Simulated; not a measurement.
# I(V) of Al(100) + 1 ML N (top) / vacuum / Al(100), part 2 of 2

How does Al(100) + 1 ML N (top) / vacuum / Al(100) conduct as the bias rises, and where does the voltage fall?

unnamed code; plane-wave DFT, PBE, PAW files; relaxation of a short slab with its outermost layers held (the session's first sound run).

So far. Step 2 (Relaxation of a short slab): The largest force component on a free atom ends at 0.0054 eV/Å, under the tolerance of 0.03, after 6 steps.

## 3. Under bias

This step: plane-wave DFT, PBE, PAW files; density and current solved under bias between two reservoirs (Landauer), middle relaxed in a short slab, bulk layers laid on.

System of this step: Al(100) + 1 ML N (top) / vacuum / Al(100). The cell holds 26 atoms: 25 Al and 1 N. Cell: a = 2.862 Å, b = 2.862 Å, c = 67.535 Å, α = 90.0°, β = 90.0°, γ = 90.0°. It derives from Al. Regions: left lead, 14 atoms (13 Al and 1 N); right lead, 12 atoms (12 Al). Vacuum lies along c.

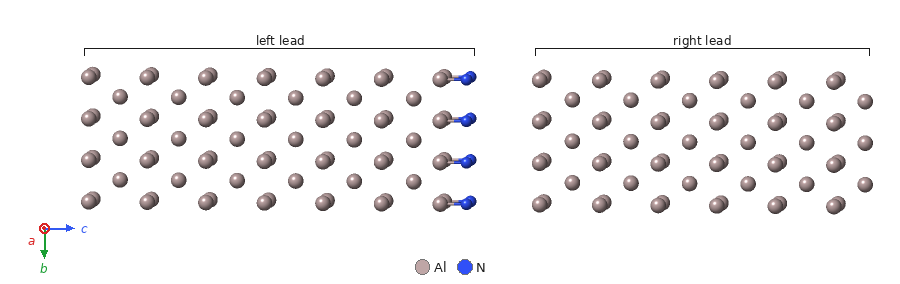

The cell of this step (aluminium light grey, nitrogen blue). 1×3×1 cells are drawn. Some periodic images of atoms are drawn too.

Input file input.yaml:

```yaml
crystal:
  lattice:
    - [2.862347037, 0.0, 0.0]
    - [0.0, 2.862347037, 0.0]
    - [0.0, 0.0, 67.53500018]
  atoms:
    - { symbol: Al, position: [0.0, 0.0, 0.103649959] }
    - { symbol: Al, position: [0.5, 0.5, 0.1336193822] }
    - { symbol: Al, position: [0.0, 0.0, 0.1635888054] }
    - { symbol: Al, position: [0.5, 0.5, 0.1935582286] }
    - { symbol: Al, position: [0.0, 0.0, 0.2235276517] }
    - { symbol: Al, position: [0.5, 0.5, 0.2534970749] }
    - { symbol: Al, position: [0.0, 0.0, 0.2834664981] }
    - { symbol: Al, position: [0.5, 0.5, 0.3134359213] }
    - { symbol: Al, position: [0.0, 0.0, 0.3434053445] }
    - { symbol: Al, position: [0.5, 0.5, 0.3733747676] }
    - { symbol: Al, position: [0.0, 0.0, 0.4033441908] }
    - { symbol: Al, position: [0.5, 0.5, 0.4342076899] }
    - { symbol: Al, position: [0.0, 0.0, 0.4634448141] }
    - { symbol: "N", position: [0.0, 0.0, 0.4902904945] }
    - { symbol: Al, position: [0.0, 0.0, 0.5651505778] }
    - { symbol: Al, position: [0.5, 0.5, 0.5966558092] }
    - { symbol: Al, position: [0.0, 0.0, 0.6266252324] }
    - { symbol: Al, position: [0.5, 0.5, 0.6565946555] }
    - { symbol: Al, position: [0.0, 0.0, 0.6865640787] }
    - { symbol: Al, position: [0.5, 0.5, 0.7165335019] }
    - { symbol: Al, position: [0.0, 0.0, 0.7465029251] }
    - { symbol: Al, position: [0.5, 0.5, 0.7764723483] }
    - { symbol: Al, position: [0.0, 0.0, 0.8064417714] }
    - { symbol: Al, position: [0.5, 0.5, 0.8364111946] }
    - { symbol: Al, position: [0.0, 0.0, 0.8663806178] }
    - { symbol: Al, position: [0.5, 0.5, 0.896350041] }
kpoints:
  mp_grid: { grid: [7, 7, 1] }
hamiltonian:
  xc: pbe
scf:
  occupations: { method: fermi_dirac, width: 0.1 }
  max_iter: 80
output:
  current_voltage:
    leads: [[4, 6], [20, 22]]
    bias: [0.5, -0.5, 1.0, -1.0]
    kmesh: [14, 14]
    de: 0.036
    electrode_ends: [13, 14]
  write_potential: true
  write_density: true
  volumetric_format: npy
  elf: true
```

Launch:

```bash
dft run input.yaml --threads 8 --pin off --max-ram 14336MiB --backend cpu --events-out ev --progress --plain --runs-dir out
```

Numbers of over 12 decimals in the logs are rounded to 6 here.

The program printed:

```text
[...]
Crystal: 26 atoms, lattice volume = 553.316 Å³
Basis set: ecut = 420 eV, 10837 PW (Γ)
Bands: 66, of which v1, the nominal top of the filled ones, is band 40 counted from 1 (39 counted from 0)
Symmetry: 8 space group operations
[...]
k-points: 10 of 49
[...]
SCF iter   1: F=—  HF=-13826.854775 eV  |F-HF|=—  |Δ(HF+E_count)|=         —  Δρ=4.86e-2  dr2=3.74e3  ethr=1.77e-3  ⟨swp⟩=12.2  Hψ=4377  notcnv=0  defer=24
[...]
SCF iter  11: F=-13816.854563 eV  HF=-13816.854563 eV  |F-HF|=1.68e-8  |Δ(HF+E_count)|=   2.38e-8  Δρ=8.33e-7  dr2=2.03e-8  ethr=1.25e-10  ⟨swp⟩=39.1  Hψ=4501  notcnv=0
the search or the solves at the SCF's close seem to have found levels that the self-consistency loop had missed (the run counts 1). By its estimate they hold under 1e-12 electrons; where the run keeps them, the occupations were computed again with them
SCF 1 converged in 11 iterations: F = -13816.854563 eV  dr2 = 2.03e-8
[...]
bias +0 V, iteration  1: dr2 1.36e-1 eV, mean Fermi level 4.9126 eV
bias +0 V, iteration  2: dr2 5.16e-4 eV, mean Fermi level 4.9069 eV
bias +0 V, iteration  3: dr2 8.54e-5 eV, mean Fermi level 4.9064 eV
bias +0 V, iteration  4: dr2 9.04e-6 eV, mean Fermi level 4.9062 eV
bias +0 V, iteration  5: dr2 1.22e-6 eV, mean Fermi level 4.9060 eV
bias +0 V, iteration  6: dr2 3.94e-8 eV, mean Fermi level 4.9060 eV
bias +0.5 V, iteration  1: dr2 1.03e2 eV, mean Fermi level 4.8557 eV
bias +0.5 V, iteration  2: dr2 5.58e0 eV, mean Fermi level 4.8886 eV
bias +0.5 V, iteration  3: dr2 2.92e-1 eV, mean Fermi level 4.8935 eV
bias +0.5 V, iteration  4: dr2 2.19e-3 eV, mean Fermi level 4.8954 eV
bias +0.5 V, iteration  5: dr2 1.64e-4 eV, mean Fermi level 4.8957 eV
bias +0.5 V, iteration  6: dr2 4.44e-5 eV, mean Fermi level 4.8952 eV
bias +0.5 V, iteration  7: dr2 2.34e-5 eV, mean Fermi level 4.8948 eV
bias +0.5 V, iteration  8: dr2 8.31e-7 eV, mean Fermi level 4.8950 eV
bias +0.5 V, iteration  9: dr2 7.24e-8 eV, mean Fermi level 4.8950 eV
bias -0.5 V, iteration  1: dr2 1.42e-3 eV, mean Fermi level 4.9162 eV
bias -0.5 V, iteration  2: dr2 5.71e-5 eV, mean Fermi level 4.9174 eV
bias -0.5 V, iteration  3: dr2 4.33e-6 eV, mean Fermi level 4.9174 eV
bias -0.5 V, iteration  4: dr2 1.97e-6 eV, mean Fermi level 4.9174 eV
bias -0.5 V, iteration  5: dr2 1.66e-7 eV, mean Fermi level 4.9174 eV
bias -0.5 V, iteration  6: dr2 2.01e-8 eV, mean Fermi level 4.9174 eV
bias +1 V, iteration  1: dr2 7.85e-3 eV, mean Fermi level 4.8815 eV
bias +1 V, iteration  2: dr2 4.34e-4 eV, mean Fermi level 4.8850 eV
bias +1 V, iteration  3: dr2 8.04e-5 eV, mean Fermi level 4.8850 eV
bias +1 V, iteration  4: dr2 2.58e-6 eV, mean Fermi level 4.8854 eV
bias +1 V, iteration  5: dr2 1.76e-7 eV, mean Fermi level 4.8854 eV
bias +1 V, iteration  6: dr2 3.97e-8 eV, mean Fermi level 4.8854 eV
bias -1 V, iteration  1: dr2 7.28e-3 eV, mean Fermi level 4.9250 eV
bias -1 V, iteration  2: dr2 3.46e-4 eV, mean Fermi level 4.9291 eV
bias -1 V, iteration  3: dr2 2.06e-5 eV, mean Fermi level 4.9298 eV
bias -1 V, iteration  4: dr2 4.45e-6 eV, mean Fermi level 4.9302 eV
bias -1 V, iteration  5: dr2 6.17e-7 eV, mean Fermi level 4.9302 eV
bias -1 V, iteration  6: dr2 4.31e-8 eV, mean Fermi level 4.9302 eV
transmission: 137 of 1332 steps passed
transmission: 269 of 1332 steps passed
[...]
transmission: 1332 of 1332 steps passed
WARN: The output density's exchange-correlation potential varies sharply where the density is thin. Do not read a vacuum level from v_tot or v_xc, or from such a field of the output density. On a cell that repeats whose density bears no net charge and no dipole along the vacuum's axis use v_es (v_loc + v_h of the components); under efield.dipole_correction with no amplitude use v_es + v_field, which holds any externa [...]
SCF converged after 11 iterations
Free energy (F): -13816.854563 eV
[...]
Internal energy: -13816.517531 eV  (E = F + TS)
E sigma→0 (E₀):  -13816.686047 eV
Entropy (-TS):   -0.337032 eV (-12.963 meV/atom)
Fermi energy:    4.916817 eV
[...]
--- Band table (eV; the first three rows and the last of 10) ---
  k-point 0: bands = [... 36 lower, 7.4687, 8.1672, 8.5353, 9.0303, 9.3573, 9.9464, 10.1641, 10.1968, ... 22 higher]
  k-point 1: bands = [... 36 lower, 6.5565, 6.7190, 6.7519, 6.8932, 6.9835, 7.2532, 7.3507, 7.3807, ... 22 higher]
  k-point 2: bands = [... 36 lower, 3.8000, 4.0672, 4.1684, 4.5562, 4.7515, 5.1474, 5.3584, 5.4266, ... 22 higher]
  k-point 9: bands = [... 36 lower, 4.0551, 4.1211, 4.2698, 4.3745, 4.4206, 4.5451, 4.7622, 4.7926, ... 22 higher]
--- Current–voltage curve ---
  leads      : [4, 6] from 7.00 to 27.24 and [20, 22] from 40.30 to 60.54 Å, reservoirs outside 19.88 and 47.66
  electrodes : end at 33.11 and 38.17 Å
  density    : 116 bands, filled at a thermal energy of 1.000e-1 eV; current at 300 K
  bias (V)   current (A)   every other point   every other energy   edges, levels   drop (V)   electrons moved   misfit (meV)   iterations
        +0      0.0000e0            0.0000e0             0.0000e0        0.0000e0     +0.000            0.00e0           22.0   6
      +0.5     1.6117e-7           1.8597e-7            1.6133e-7      1.1240e-11     +0.495           7.28e-3           23.8   9
      -0.5    -7.3057e-8          -3.2895e-8           -7.3022e-8      1.8115e-11     -0.496          -7.36e-3           22.4   6
        +1     3.7780e-7           4.9810e-7            3.7815e-7      1.4955e-10     +0.989           1.45e-2           24.9   6
        -1    -8.7520e-8          -8.5644e-8           -8.7579e-8      2.3406e-11     -0.991          -1.47e-2           22.8   6
  At 0 V the conductance is 1.3910e-7 S, 1.6977e12 S/m².
```

Wall time 6.5 min (8 threads of Arm Neoverse N1, shared host); peak memory 2.7 GiB; 41 min of CPU time.

In the SCF lines HF is the Harris–Foulkes energy and dr2 the Hartree energy of the density residual, in eV; the loop may stop once dr2 is under the threshold and the program's other checks hold. Hψ counts applications of the Hamiltonian.

This step gave:

- free energy: -13816.8546 eV
- energy at zero smearing: -13816.6860 eV
- Fermi energy: 4.917 eV
- conductance at 0 V: 1.70e12 S/m²
- conductance at 0 V per cell: 0.001795 G₀
- current at 0.5 V: 1.61e-7 A
- voltage drop at 0.5 V: 0.4945 V
- current at -0.5 V: -7.31e-8 A
- voltage drop at -0.5 V: -0.4956 V
- current at 1 V: 3.78e-7 A
- voltage drop at 1 V: 0.9886 V
- current at -1 V: -8.75e-8 A
- voltage drop at -1 V: -0.9914 V
- cell area: 8.193 Å²
- I/V at the lowest positive bias, per cell: 0.004160 G₀

Cell area 8.193 Å². The current through one cell, I by bias:

```
bias (V)  current through one cell, I (nA)
  -1.000                             -87.5
  -0.500                             -73.1
   0.000                                 0
   0.500                               161
   1.000                               378
```

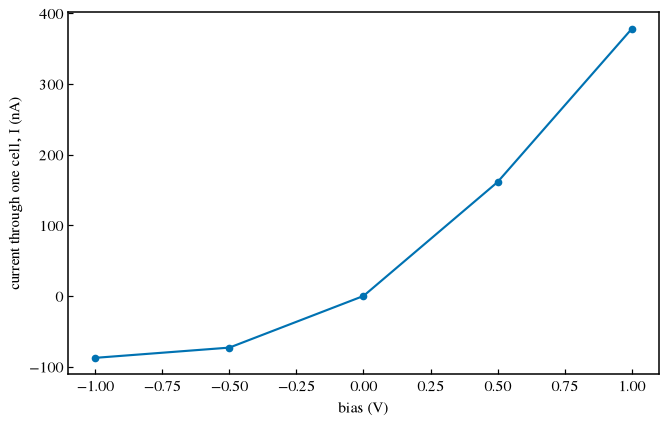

Current through one cell, I against bias.

Curves for up to five of the biases; the window between the two Fermi levels is ±V/2. The transmission per spin, zone mean by energy, zero at the mean Fermi level; read off at these points:

```
energy (eV)      0 V    0.5 V   -0.5 V      1 V     -1 V
      -0.65        -        -        -   0.0114   9.9e-4
      -0.60        -        -        -  0.00416   9.7e-4
      -0.43        -  0.00887  0.00196  0.00330   7.3e-4
      -0.40        -  0.00533  0.00190  0.00345   7.0e-4
      -0.29        -  0.00321  0.00253  0.00485   7.6e-4
      -0.25  0.00293  0.00328  0.00164   0.0111   8.1e-4
      -0.20  0.00392  0.00338  0.00213  0.00537   9.2e-4
       0.00  0.00171   0.0124  0.00126  0.00610  0.00144
       0.07  0.00187  0.00341  0.00363  0.00497  0.00152
       0.20  0.00175  0.00342  0.00153  0.00443   8.2e-4
       0.40        -  0.00228  0.00146  0.00399   8.7e-4
       0.60        -        -        -  0.00305  0.00110
```

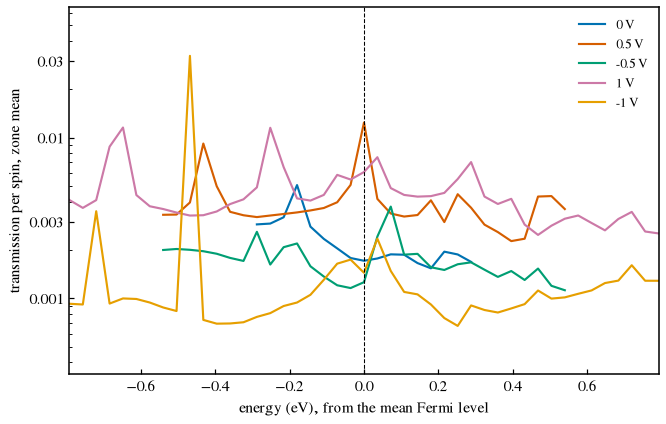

Transmission per spin, zone mean, plotted against energy.

Open channels of the leads at 0 V, zone mean against energy, zero at the Fermi level:

```
energy (eV)  channels left  channels right
     -0.288           1.62            1.62
     -0.252           1.62            1.54
     -0.216           1.56            1.56
     -0.180           1.56            1.60
     -0.144           1.60            1.60
     -0.108           1.60            1.62
     -0.072           1.66            1.66
     -0.036           1.66            1.66
      0.000           1.70            1.62
      0.036           1.62            1.62
      0.072           1.62            1.62
      0.108           1.62            1.70
      0.144           1.70            1.68
      0.180           1.68            1.67
      0.216           1.67            1.63
      0.252           1.63            1.63
      0.288           1.63            1.63
```

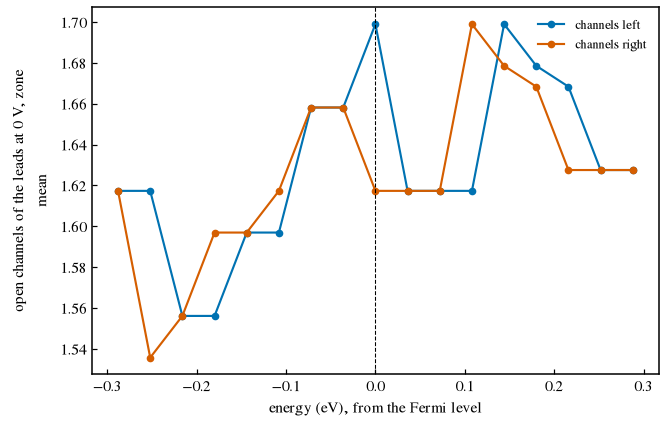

Open channels of the leads at 0 V, zone mean, plotted against energy.

Table of Hartree potential energy less that at 0 V, planar mean by z:

```
z (Å)  0.5 V (eV)  -0.5 V (eV)  1 V (eV)  -1 V (eV)
    0     -0.0151      0.00556   -0.0391     0.0026
   10       0.239       -0.236     0.479     -0.471
   20       0.238       -0.234     0.478     -0.468
   30       0.238       -0.238     0.477     -0.475
   40      -0.260        0.261    -0.517      0.523
   50      -0.254        0.261    -0.505      0.523
   60      -0.258        0.261    -0.513      0.523
```

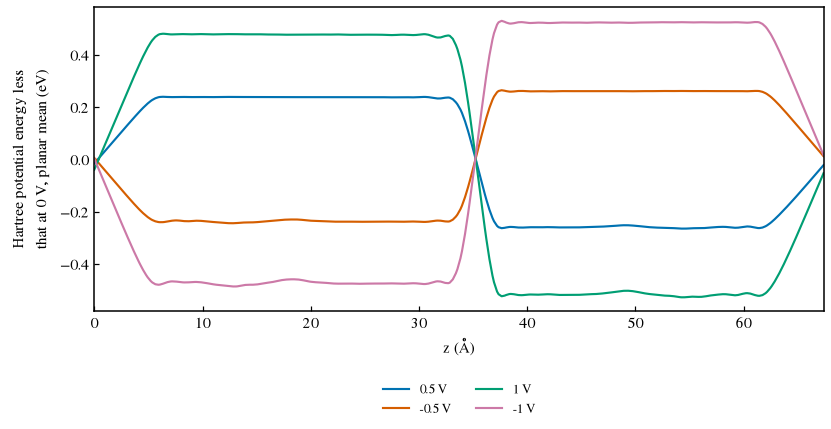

Hartree potential energy less that at 0 V, planar mean against z.

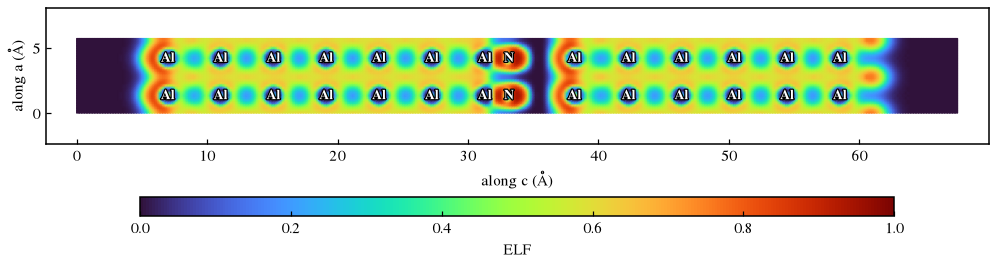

ELF in the ca plane at fractional y = 0.000, with atoms of Al and N within 0.2 Å of it. It is the smooth field of the valence electrons, not physical close to the nuclei. The map starts off the cell's origin, so that atoms lie inside it.

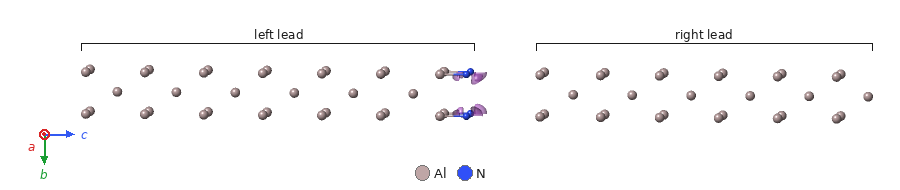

Surface of ELF = 0.85.

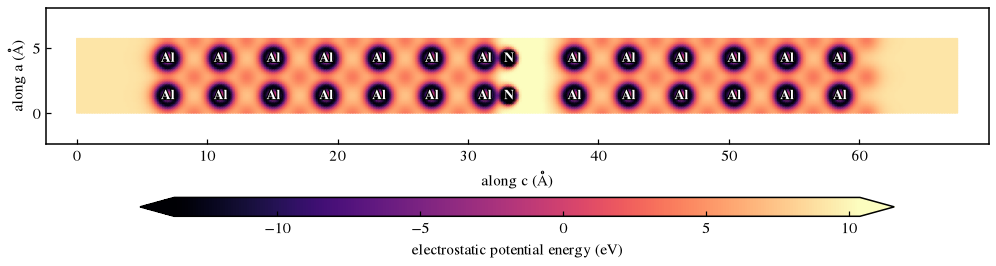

Electrostatic potential energy in the ca plane at fractional y = 0.000, with atoms of Al and N within 0.2 Å of it. With pseudopotentials it is smooth inside the atoms' cores, unlike the true potential. The map starts off the cell's origin, so that atoms lie inside it.

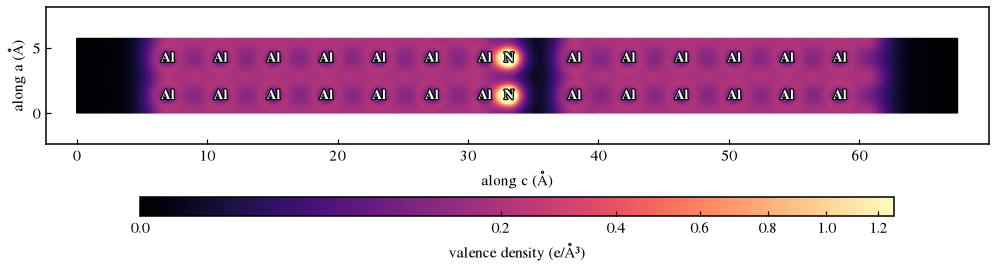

Valence density in the ca plane at fractional y = 0.000, with atoms of Al and N within 0.2 Å of it. It is the smooth field of the valence electrons, not physical close to the nuclei. The map starts off the cell's origin, so that atoms lie inside it. The colour scale is stretched toward low values.

The biased cycles converged, and the potential of a lead differs from one period to the next by at most 25 meV, within some hundredths of an eV as wanted.

By hand: at 1 V the transmission averages 0.00486 per spin between −V/2 and V/2, so I ≈ G0 T V = 7.748×10⁻⁵ S × 0.00486 × 1 V = 3.8e-7 A, against 3.8e-7 A from the program's sum.

## 4. Differences of the sweep

This step: plane-wave DFT, PBE, PAW files; density and current solved under bias between two reservoirs (Landauer), differences of the sweep.

dI/dV by differences against bias:

```
bias (V)  dI/dV by differences (G0 a cell)
  -0.750                            3.7e-4
  -0.250                           0.00189
   0.250                           0.00416
   0.750                           0.00559
```

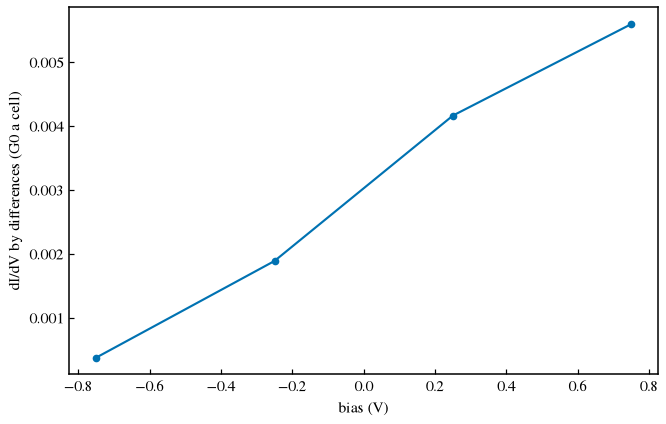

dI/dV by differences against bias.

Rectification, by row:

```
|V| (V)  I(+V) / |I(-V)|
    0.5            2.206
      1            4.317
```

## 5. Summary of results

```
conductance at 0 V        : 1.7e12 S/m²
current density at -1 V   : -1.07e12 A/m²
current density at -0.5 V : -8.92e11 A/m²
current density at 0.5 V  : 1.97e12 A/m²
current density at 1 V    : 4.61e12 A/m²
voltage drop at 1 V       : 0.989 V
```

The junction passes 4.6e12 A/m² at 1 V and has a conductance of 1.7e12 S/m² at 0 V. With 0.0018 G0 per surface cell the junction is in the tunnelling regime. 98.9 % of the bias falls between the cuts in the two leads at 1 V, the rest at the reservoirs. The conductance at 0 V is 0.43 times I/V at 0.5 V: the 0 V transmission averaged over ±0.25 eV is 0.0023; the step from there to 0.0042 is the change of the transmission under bias. On every other k-point the current differs by up to 55 % (at -0.5 V), so these currents give the order of magnitude alone. After relaxation the N layer stands 1.8 Å over the lower face and 5.1 Å under the upper one. A full monolayer in a 1×1 cell is an idealisation; many of these adsorbates order at lower coverage.

[Logs are printed without paths, hosts, clocks, repeated set-up lines and the standing remarks that a program may print on its own settings, such as how far it seeks lower states.]

[Hosts, paths, dates, database ids (printed as entryN), source tags and the programs' standing remarks are cut or masked in the printed files.]
